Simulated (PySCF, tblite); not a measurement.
# C5H9N: tautomers, NMR shifts, electronic excitations, part 3 of 4

tblite 0.8.0 and PySCF 2.14.0. Atoms count from 0. The steps go on from the part before.

## 18. NMR shifts (C5H9N, C=C/C=C(/C)N): GIAO PBE0/pcSseg-1

The job: settings as JSON, then the geometry in Å.

```
{"job": {"kind": "nmr", "xc": "PBE0", "basis": "pcSseg-1", "pop": false}, "charge": 0, "multiplicity": 1}
C      2.647966    -0.342822     1.195736
C      1.525744     0.235990     0.733422
C      0.332920    -0.462467     0.312890
C     -0.807793     0.114395    -0.152035
C     -1.988743    -0.709112    -0.563484
N     -1.017045     1.474402    -0.234992
H      2.728488    -1.430143     1.289685
H      3.514821     0.250561     1.493848
H      1.517918     1.332400     0.675159
H      0.345124    -1.553033     0.381942
H     -2.874938    -0.443309     0.036324
H     -1.790098    -1.780342    -0.439139
H     -2.246007    -0.527507    -1.621653
H     -1.696024     1.784774    -0.917507
H     -0.205377     2.074563    -0.177294
```

Level: GIAO PBE0/pcSseg-1 NMR shielding, non-relativistic, gas phase.

What it wrote:

```text
coarse grid: 12072 points
cycle   1  E = -250.2426292439  dE =  6.463e-01  |g| = 4.532e-01  |ddm| = 3.440e+00
cycle   2  E = -250.2230252013  dE =  1.960e-02  |g| = 5.363e-01  |ddm| = 9.901e-01
cycle   3  E = -250.2967112609  dE = -7.369e-02  |g| = 1.201e-01  |ddm| = 5.931e-01
cycle   4  E = -250.3003018139  dE = -3.591e-03  |g| = 3.090e-02  |ddm| = 1.337e-01
cycle   5  E = -250.3005340327  dE = -2.322e-04  |g| = 8.750e-03  |ddm| = 3.532e-02
cycle   6  E = -250.3005503392  dE = -1.631e-05  |g| = 2.639e-03  |ddm| = 8.425e-03
cycle   7  E = -250.3005518913  dE = -1.552e-06  |g| = 7.426e-04  |ddm| = 2.305e-03
final grid: 115384 points
cycle   8  E = -250.3339977015  dE = -3.033e-05  |g| = 7.891e-03  |ddm| = 3.147e-02
cycle   9  E = -250.3339952831  dE =  2.418e-06  |g| = 8.740e-03  |ddm| = 1.329e-02
cycle  10  E = -250.3340128350  dE = -1.755e-05  |g| = 1.081e-03  |ddm| = 6.754e-03
cycle  11  E = -250.3340131168  dE = -2.817e-07  |g| = 2.226e-04  |ddm| = 1.169e-03
cycle  12  E = -250.3340131276  dE = -1.083e-08  |g| = 1.031e-04  |ddm| = 2.696e-04
cycle  13  E = -250.3340131301  dE = -2.493e-09  |g| = 1.684e-05  |ddm| = 9.947e-05
cycle  14  E = -250.3340131301  dE = -5.446e-11  |g| = 9.328e-06  |ddm| = 2.528e-05
converged SCF energy = -250.3340131301

GIAO shielding tensors (ppm)
atom      isotropic    diamagn.    paramagn.     s11        s22        s33       span
  0 C       71.647     252.408    -180.762    -30.404     87.518    157.826    188.230
  1 C       47.502     255.819    -208.317    -73.331     50.097    165.740    239.072
  2 C       79.747     254.669    -174.922      1.279    105.354    132.609    131.330
  3 C       39.595     254.231    -214.636    -60.865     37.328    142.321    203.186
  4 C      160.064     246.723     -86.660    137.912    153.561    188.717     50.806
  5 N      185.710     320.890    -135.180    135.697    191.654    229.780     94.083
  6 H       26.323      30.634      -4.311     23.721     25.142     30.106      6.385
  7 H       26.401      28.392      -1.991     23.980     25.018     30.205      6.225
  8 H       24.976      32.856      -7.881     22.106     22.806     30.015      7.909
  9 H       26.467      34.401      -7.935     23.620     25.183     30.597      6.977
 10 H       29.290      27.972       1.318     25.794     27.127     34.950      9.157
 11 H       29.663      29.710      -0.047     25.538     28.806     34.644      9.107
 12 H       29.591      28.729       0.862     26.084     27.648     35.042      8.958
 13 H       28.778      32.077      -3.300     22.882     27.254     36.197     13.316
 14 H       27.748      34.335      -6.588     20.432     27.413     35.398     14.965
```

Run time: 34 s. Hardware: 1 thread of Intel Xeon at 2.50GHz, shared host; peak memory 0.74 GiB.

Shifts follow as δ = σ(reference) − σ, with reference shieldings (ppm) from runs at the same level and on the same kind of geometry: ¹H TMS 31.27, ¹³C TMS 184.4, ¹⁵N NH3 265.7. The references are single molecules in the gas phase, so shifts against H2O, NH3, PH3, H3PO4 or CFCl3 are not on the usual liquid scales and can be off by tens of ppm. Atoms listed in one row are averaged.

| atoms | environment | σ (ppm) | δ (ppm) | δ scaled to CDCl3 |
| --- | --- | --- | --- | --- |
| C3 | alkene carbon bearing nitrogen | 39.6 | 144.8 | 140.1 |
| C1 | alkene CH | 47.5 | 136.9 | 132.4 |
| C0 | terminal =CH2 carbon | 71.6 | 112.8 | 109.0 |
| C2 | β carbon of an enol-ether or enamine type C=C | 79.7 | 104.7 | 101.1 |
| C4 | allylic methyl carbon | 160.1 | 24.3 | 23.1 |
| H8 | hydrogen on an alkene CH | 24.98 | 6.29 | 6.18 |
| H6 | hydrogen on a terminal =CH2 carbon | 26.32 | 4.94 | 4.90 |
| H7 | hydrogen on a terminal =CH2 carbon | 26.40 | 4.87 | 4.83 |
| H9 | hydrogen on a β carbon of an enol-ether or enamine type C=C | 26.47 | 4.80 | 4.77 |
| H13, H14 | hydrogen on an enamine nitrogen | 28.26 | 3.00 | – |
| H10, H11, H12 | hydrogen on an allylic methyl carbon | 29.51 | 1.75 | 1.88 |
| N5 | enamine nitrogen | 185.7 | 80.0 | – |

The scaled column applies a straight-line fit of computed shieldings to shifts measured in CDCl3 (root-mean-square error 0.21 ppm for H, 2.0 ppm for C).

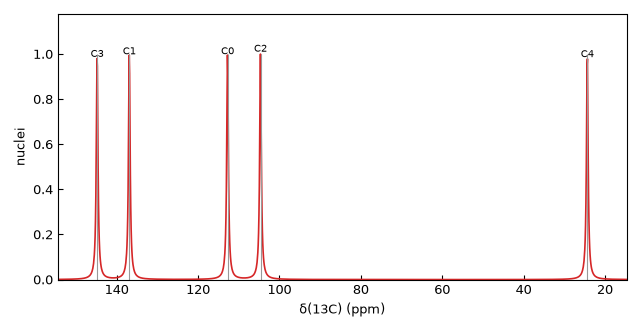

¹³C lines at the computed shifts, without couplings. Lines are broadened to a width of 0.48 ppm (Lorentzian).

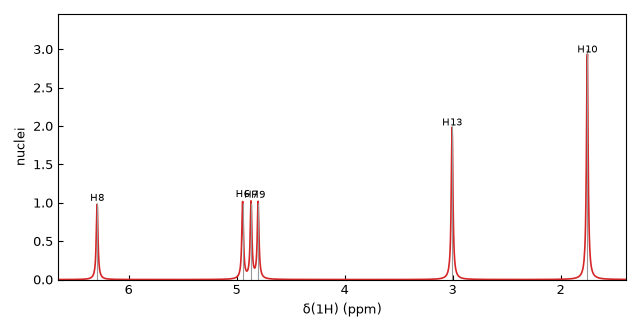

¹H lines at the computed shifts, without couplings. Lines are broadened to a width of 0.02 ppm (Lorentzian).

## 19. NMR shifts: GIAO PBE0/pcSseg-1

The job: settings as JSON, then the geometry in Å.

```
{"job": {"kind": "nmr", "xc": "PBE0", "basis": "pcSseg-1", "pop": false}, "charge": 0, "multiplicity": 1}
C      1.851877    -1.427825     0.226877
C      1.184437    -0.378697     0.707823
C      0.580471     0.716994    -0.118963
C     -0.923026     0.830312     0.071583
C     -1.733156    -0.342609    -0.394397
N     -1.511484     1.829518     0.592673
H      2.264793    -2.193171     0.889072
H      2.016108    -1.556994    -0.848081
H      1.040831    -0.287116     1.792081
H      1.038006     1.684118     0.152691
H      0.799278     0.535499    -1.185245
H     -2.795731    -0.163343    -0.190438
H     -1.406865    -1.265971     0.109706
H     -1.590088    -0.505492    -1.475385
H     -0.825176     2.544470     0.857717
```

Level: GIAO PBE0/pcSseg-1 NMR shielding, non-relativistic, gas phase.

What it wrote:

```text
coarse grid: 12072 points
cycle   1  E = -250.2351184333  dE =  5.395e-01  |g| = 4.743e-01  |ddm| = 3.319e+00
cycle   2  E = -250.1908160575  dE =  4.430e-02  |g| = 6.716e-01  |ddm| = 1.085e+00
cycle   3  E = -250.2879752986  dE = -9.716e-02  |g| = 1.379e-01  |ddm| = 6.611e-01
cycle   4  E = -250.2923526177  dE = -4.377e-03  |g| = 3.137e-02  |ddm| = 1.252e-01
cycle   5  E = -250.2925758895  dE = -2.233e-04  |g| = 7.687e-03  |ddm| = 3.437e-02
cycle   6  E = -250.2925866269  dE = -1.074e-05  |g| = 3.675e-03  |ddm| = 7.855e-03
cycle   7  E = -250.2925900125  dE = -3.386e-06  |g| = 5.832e-04  |ddm| = 2.991e-03
final grid: 115384 points
cycle   8  E = -250.3270970393  dE = -2.876e-05  |g| = 7.261e-03  |ddm| = 2.327e-02
cycle   9  E = -250.3270960985  dE =  9.408e-07  |g| = 7.606e-03  |ddm| = 1.303e-02
cycle  10  E = -250.3271107817  dE = -1.468e-05  |g| = 3.763e-04  |ddm| = 6.686e-03
cycle  11  E = -250.3271108010  dE = -1.936e-08  |g| = 2.516e-04  |ddm| = 4.719e-04
cycle  12  E = -250.3271108165  dE = -1.551e-08  |g| = 4.593e-05  |ddm| = 2.058e-04
cycle  13  E = -250.3271108170  dE = -4.808e-10  |g| = 1.531e-05  |ddm| = 5.755e-05
converged SCF energy = -250.3271108170

GIAO shielding tensors (ppm)
atom      isotropic    diamagn.    paramagn.     s11        s22        s33       span
  0 C       57.909     254.454    -196.544    -55.563     76.303    152.988    208.550
  1 C       39.556     257.268    -217.712    -82.686     45.835    155.520    238.207
  2 C      128.666     249.938    -121.272    106.817    125.651    153.530     46.713
  3 C        2.331     255.127    -252.795   -113.569     -8.637    129.200    242.769
  4 C      158.923     248.830     -89.907    141.247    150.457    185.064     43.817
  5 N      -89.762     321.087    -410.849   -375.340    -70.756    176.811    552.151
  6 H       25.856      28.736      -2.880     23.012     25.114     29.442      6.430
  7 H       25.826      31.062      -5.236     22.371     25.690     29.415      7.044
  8 H       25.379      31.761      -6.382     22.860     25.224     28.054      5.194
  9 H       28.727      32.228      -3.501     26.015     28.095     32.072      6.058
 10 H       28.357      32.386      -4.029     27.064     27.607     30.400      3.335
 11 H       29.301      28.725       0.576     25.850     27.421     34.632      8.782
 12 H       29.060      30.282      -1.222     24.909     29.978     32.294      7.385
 13 H       29.607      29.693      -0.085     26.253     28.633     33.936      7.683
 14 H       21.847      33.898     -12.051     13.728     24.966     26.847     13.119
```

It took 33 s on 1 thread of Intel Xeon at 2.50GHz, shared host; peak memory 0.74 GiB.

## 20. NMR shifts (C5H9N, C=CCC(=C)N): GIAO PBE0/pcSseg-1

The job: settings as JSON, then the geometry in Å.

```
{"job": {"kind": "nmr", "xc": "PBE0", "basis": "pcSseg-1", "pop": false}, "charge": 0, "multiplicity": 1}
C      1.974719     0.229788     0.335195
C      1.402232    -0.131215    -0.814717
C     -0.052136    -0.467044    -1.009988
C     -0.961609    -0.027771     0.105822
C     -1.604237    -0.909026     0.893354
N     -1.108813     1.347669     0.195581
H      3.046799     0.432992     0.394300
H      1.393455     0.319993     1.258451
H      2.028358    -0.224253    -1.710401
H     -0.150285    -1.555024    -1.155671
H     -0.398717    -0.005648    -1.952056
H     -1.502372    -1.980602     0.722090
H     -2.259772    -0.581419     1.704586
H     -0.286218     1.880926    -0.062397
H     -1.530969     1.685587     1.051843
```

Method: GIAO PBE0/pcSseg-1 NMR shielding, non-relativistic, gas phase.

What it wrote:

```text
coarse grid: 12072 points
cycle   1  E = -250.2338747503  dE =  6.169e-01  |g| = 4.476e-01  |ddm| = 3.383e+00
cycle   2  E = -250.2284870505  dE =  5.388e-03  |g| = 4.801e-01  |ddm| = 8.033e-01
cycle   3  E = -250.2860755682  dE = -5.759e-02  |g| = 7.324e-02  |ddm| = 4.371e-01
cycle   4  E = -250.2871395153  dE = -1.064e-03  |g| = 3.712e-02  |ddm| = 9.349e-02
cycle   5  E = -250.2874826394  dE = -3.431e-04  |g| = 5.815e-03  |ddm| = 3.336e-02
cycle   6  E = -250.2874888829  dE = -6.243e-06  |g| = 2.147e-03  |ddm| = 6.094e-03
final grid: 115384 points
cycle   7  E = -250.3215721141  dE = -3.407e-05  |g| = 8.445e-03  |ddm| = 3.449e-02
cycle   8  E = -250.3215656830  dE =  6.431e-06  |g| = 1.016e-02  |ddm| = 1.393e-02
cycle   9  E = -250.3215883474  dE = -2.266e-05  |g| = 1.466e-03  |ddm| = 7.814e-03
cycle  10  E = -250.3215888756  dE = -5.282e-07  |g| = 2.700e-04  |ddm| = 1.385e-03
cycle  11  E = -250.3215888920  dE = -1.643e-08  |g| = 1.074e-04  |ddm| = 3.036e-04
cycle  12  E = -250.3215888947  dE = -2.661e-09  |g| = 2.379e-05  |ddm| = 1.031e-04
cycle  13  E = -250.3215888948  dE = -1.306e-10  |g| = 3.555e-06  |ddm| = 2.867e-05
converged SCF energy = -250.3215888948

GIAO shielding tensors (ppm)
atom      isotropic    diamagn.    paramagn.     s11        s22        s33       span
  0 C       61.542     255.943    -194.401    -56.820     74.139    167.308    224.128
  1 C       39.213     256.436    -217.223    -86.240     47.562    156.318    242.558
  2 C      142.310     246.435    -104.125    127.328    139.996    159.605     32.277
  3 C       32.660     256.235    -223.575    -84.820     41.050    141.751    226.571
  4 C       95.275     253.801    -158.527      6.100    133.600    146.125    140.025
  5 N      184.772     320.149    -135.377    140.417    173.944    239.955     99.538
  6 H       25.793      28.729      -2.937     23.210     25.089     29.079      5.868
  7 H       25.693      32.531      -6.837     22.622     24.445     30.014      7.392
  8 H       25.230      29.963      -4.732     23.714     24.682     27.295      3.580
  9 H       28.566      30.723      -2.157     24.597     28.152     32.949      8.352
 10 H       28.463      29.703      -1.240     24.945     27.453     32.990      8.045
 11 H       27.311      31.385      -4.073     24.698     25.410     31.826      7.127
 12 H       27.118      30.668      -3.550     24.440     25.374     31.541      7.101
 13 H       28.676      33.668      -4.992     22.493     28.593     34.942     12.449
 14 H       28.462      32.817      -4.354     23.212     26.522     35.654     12.442
```

Run time: 37 s. Hardware: 1 thread of Intel Xeon at 2.50GHz, shared host; peak memory 0.74 GiB.

The references, computed at this level on geometries of the same kind, shield at (ppm): ¹H TMS 31.27, ¹³C TMS 184.4, ¹⁵N NH3 265.7. Their shielding less the atom's gives the shift. The references are single molecules in the gas phase, so shifts against H2O, NH3, PH3, H3PO4 or CFCl3 are not on the usual liquid scales and can be off by tens of ppm. Atoms listed in one row are averaged.

| atoms | environment | σ (ppm) | δ (ppm) | δ scaled to CDCl3 |
| --- | --- | --- | --- | --- |
| C3 | alkene carbon bearing nitrogen | 32.7 | 151.7 | 146.8 |
| C1 | alkene CH | 39.2 | 145.2 | 140.5 |
| C0 | terminal =CH2 carbon | 61.5 | 122.9 | 118.8 |
| C4 | β carbon of an enol-ether or enamine type C=C | 95.3 | 89.1 | 86.0 |
| C2 | allylic sp3 CH2 | 142.3 | 42.1 | 40.4 |
| H8 | hydrogen on an alkene CH | 25.23 | 6.04 | 5.94 |
| H7 | hydrogen on a terminal =CH2 carbon | 25.69 | 5.57 | 5.50 |
| H6 | hydrogen on a terminal =CH2 carbon | 25.79 | 5.47 | 5.40 |
| H12 | hydrogen on a β carbon of an enol-ether or enamine type C=C | 27.12 | 4.15 | 4.15 |
| H11 | hydrogen on a β carbon of an enol-ether or enamine type C=C | 27.31 | 3.96 | 3.96 |
| H9, H10 | hydrogen on an allylic sp3 CH2 | 28.51 | 2.75 | 2.83 |
| H13, H14 | hydrogen on an enamine nitrogen | 28.57 | 2.70 | – |
| N5 | enamine nitrogen | 184.8 | 80.9 | – |

The scaled column applies a straight-line fit of computed shieldings to shifts measured in CDCl3 (root-mean-square error 0.21 ppm for H, 2.0 ppm for C).

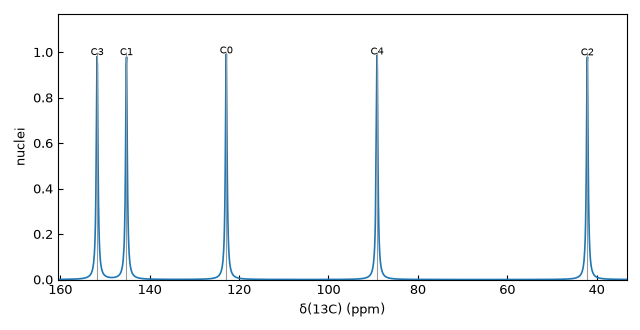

¹³C lines at the computed shifts, without couplings. Lines are broadened to a width of 0.44 ppm (Lorentzian).

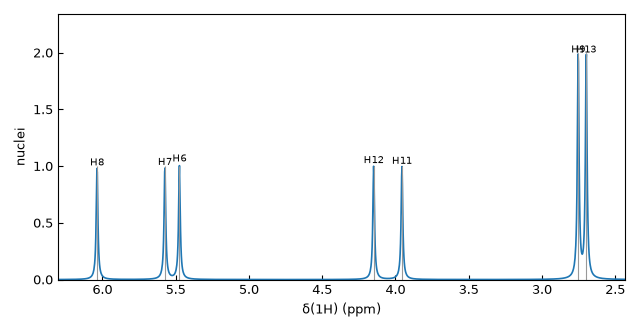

¹H lines at the computed shifts, without couplings. Lines are broadened to a width of 0.01 ppm (Lorentzian).

## 21. Electronic excitations (C5H9N, C=C/C=C(/C)N): TDDFT CAM-B3LYP/def2-SVPD

The job: settings as JSON, then the geometry in Å.

```
{"job": {"kind": "uv", "xc": "CAM-B3LYP", "basis": "def2-SVPD", "nstates": 6, "ntriplets": 0}, "charge": 0, "multiplicity": 1}
C      2.647966    -0.342822     1.195736
C      1.525744     0.235990     0.733422
C      0.332920    -0.462467     0.312890
C     -0.807793     0.114395    -0.152035
C     -1.988743    -0.709112    -0.563484
N     -1.017045     1.474402    -0.234992
H      2.728488    -1.430143     1.289685
H      3.514821     0.250561     1.493848
H      1.517918     1.332400     0.675159
H      0.345124    -1.553033     0.381942
H     -2.874938    -0.443309     0.036324
H     -1.790098    -1.780342    -0.439139
H     -2.246007    -0.527507    -1.621653
H     -1.696024     1.784774    -0.917507
H     -0.205377     2.074563    -0.177294
```

With the program's defaults for keys left out, this is: TDDFT CAM-B3LYP/def2-SVPD, vertical, gas phase, core orbitals frozen in the response.

What it wrote:

```text
coarse grid: 12072 points
cycle   1  E = -250.2691816564  dE =  7.349e-01  |g| = 3.806e-01  |ddm| = 7.186e+00
cycle   2  E = -250.2821841996  dE = -1.300e-02  |g| = 3.513e-01  |ddm| = 1.705e+00
cycle   3  E = -250.3121441031  dE = -2.996e-02  |g| = 5.923e-02  |ddm| = 7.202e-01
cycle   4  E = -250.3128860252  dE = -7.419e-04  |g| = 3.334e-02  |ddm| = 1.619e-01
cycle   5  E = -250.3131731215  dE = -2.871e-04  |g| = 5.340e-03  |ddm| = 9.593e-02
cycle   6  E = -250.3131811033  dE = -7.982e-06  |g| = 2.529e-03  |ddm| = 1.499e-02
final grid: 115384 points
cycle   7  E = -250.3602123715  dE = -2.986e-05  |g| = 4.791e-03  |ddm| = 9.409e-02
cycle   8  E = -250.3602110647  dE =  1.307e-06  |g| = 5.627e-03  |ddm| = 2.181e-02
cycle   9  E = -250.3602176769  dE = -6.612e-06  |g| = 4.474e-04  |ddm| = 1.145e-02
cycle  10  E = -250.3602177285  dE = -5.165e-08  |g| = 2.246e-04  |ddm| = 1.221e-03
cycle  11  E = -250.3602177429  dE = -1.433e-08  |g| = 6.057e-05  |ddm| = 6.320e-04
cycle  12  E = -250.3602177440  dE = -1.144e-09  |g| = 1.813e-05  |ddm| = 1.750e-04
cycle  13  E = -250.3602177442  dE = -1.748e-10  |g| = 3.764e-06  |ddm| = 8.991e-05
converged SCF energy = -250.3602177442

Static polarisability (au): isotropic 81.399, principal 50.175 67.552 126.469

Singlet excitations
state   eV       nm        f      main configurations
  1   4.9405    251.0   0.56573   H->L 0.94
  2   5.1949    238.7   0.06737   H->L+1 0.88
  3   5.7975    213.9   0.00696   H->L+2 0.83
  4   6.1315    202.2   0.00281   H->L+3 0.87
  5   6.7463    183.8   0.00358   H->L+4 0.78, H->L+7 0.10
  6   6.8323    181.5   0.03399   H->L+5 0.86
```

Run time: 59 s. Hardware: 1 thread of Intel Xeon at 2.50GHz, shared host; peak memory 0.89 GiB.

The orbitals next to the gap, with their largest atomic shares:

| orbital | eV | atoms |
| --- | --- | --- |
| HOMO−3 | -11.08 | N5 27 %, C3 16 %, C4 13 % |
| HOMO−2 | -10.92 | C1 21 %, C2 16 %, C0 15 % |
| HOMO−1 | -9.61 | C1 29 %, N5 22 %, C0 21 % |
| HOMO | -6.67 | C2 24 %, C0 19 %, C3 18 % |
| LUMO | 0.75 | C0 24 %, C3 19 %, C1 19 % |
| LUMO+1 | 1.29 | C4 20 %, H13 14 %, C3 11 % |
| LUMO+2 | 1.91 | H8 17 %, C4 15 %, H14 15 % |

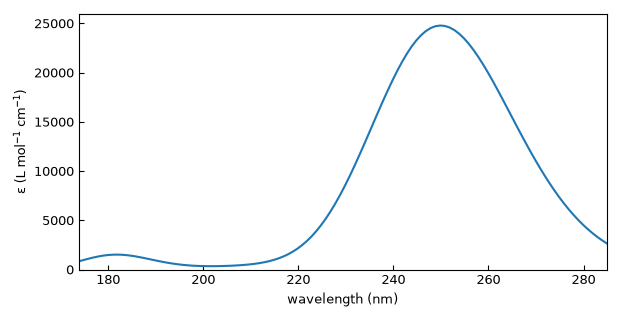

Absorption spectrum: each of the 6 states is a Gaussian band of 0.4 eV half-width at 1/e. Beyond the last state computed it falls off for lack of states.

Further results of this job:

| property | computed |
| --- | --- |
| dipole moment (D) | 2.19 |
| polarisability (Å³) | 12.06 |
| HOMO–LUMO gap (eV) | 7.42 |
| −ε(HOMO) (eV) | 6.67 |

## 22. Electronic excitations: TDDFT CAM-B3LYP/def2-SVPD

The job: settings as JSON, then the geometry in Å.

```
{"job": {"kind": "uv", "xc": "CAM-B3LYP", "basis": "def2-SVPD", "nstates": 6, "ntriplets": 0}, "charge": 0, "multiplicity": 1}
C      1.851877    -1.427825     0.226877
C      1.184437    -0.378697     0.707823
C      0.580471     0.716994    -0.118963
C     -0.923026     0.830312     0.071583
C     -1.733156    -0.342609    -0.394397
N     -1.511484     1.829518     0.592673
H      2.264793    -2.193171     0.889072
H      2.016108    -1.556994    -0.848081
H      1.040831    -0.287116     1.792081
H      1.038006     1.684118     0.152691
H      0.799278     0.535499    -1.185245
H     -2.795731    -0.163343    -0.190438
H     -1.406865    -1.265971     0.109706
H     -1.590088    -0.505492    -1.475385
H     -0.825176     2.544470     0.857717
```

Method: TDDFT CAM-B3LYP/def2-SVPD, vertical, gas phase, core orbitals frozen in the response.

What it wrote:

```text
coarse grid: 12072 points
cycle   1  E = -250.2494719993  dE =  6.280e-01  |g| = 4.517e-01  |ddm| = 6.000e+00
cycle   2  E = -250.2311118070  dE =  1.836e-02  |g| = 5.841e-01  |ddm| = 2.855e+00
cycle   3  E = -250.3025990743  dE = -7.149e-02  |g| = 7.269e-02  |ddm| = 1.808e+00
cycle   4  E = -250.3037779488  dE = -1.179e-03  |g| = 3.198e-02  |ddm| = 1.591e-01
cycle   5  E = -250.3040423440  dE = -2.644e-04  |g| = 4.751e-03  |ddm| = 8.111e-02
cycle   6  E = -250.3040477083  dE = -5.364e-06  |g| = 2.446e-03  |ddm| = 1.428e-02
final grid: 115384 points
cycle   7  E = -250.3521347099  dE = -2.869e-05  |g| = 4.177e-03  |ddm| = 8.258e-02
cycle   8  E = -250.3521336255  dE =  1.084e-06  |g| = 4.747e-03  |ddm| = 1.918e-02
cycle   9  E = -250.3521392535  dE = -5.628e-06  |g| = 5.048e-04  |ddm| = 7.967e-03
cycle  10  E = -250.3521393105  dE = -5.702e-08  |g| = 1.569e-04  |ddm| = 1.178e-03
cycle  11  E = -250.3521393157  dE = -5.193e-09  |g| = 7.520e-05  |ddm| = 7.145e-04
cycle  12  E = -250.3521393169  dE = -1.228e-09  |g| = 8.657e-06  |ddm| = 1.544e-04
cycle  13  E = -250.3521393170  dE = -3.030e-11  |g| = 3.099e-06  |ddm| = 5.645e-05
converged SCF energy = -250.3521393170

Static polarisability (au): isotropic 69.660, principal 55.623 63.410 89.947

Singlet excitations
state   eV       nm        f      main configurations
  1   5.4293    228.4   0.00449   H->L 0.54, H->L+2 0.24, H-1->L 0.09
  2   7.0389    176.1   0.20587   H->L 0.37, H->L+2 0.25, H-1->L 0.25
  3   7.2000    172.2   0.09703   H-1->L 0.36, H->L+1 0.28, H->L+2 0.18
  4   7.3639    168.4   0.02625   H->L+1 0.49, H->L+2 0.14, H-1->L 0.14
  5   7.6855    161.3   0.11595   H-1->L+1 0.22, H->L+3 0.21, H-2->L 0.21
  6   7.7243    160.5   0.05162   H-2->L 0.56, H-3->L 0.09
```

It took 64 s on 1 thread of Intel Xeon at 2.50GHz, shared host; peak memory 0.89 GiB.

(Continued in part 4 of 4.)
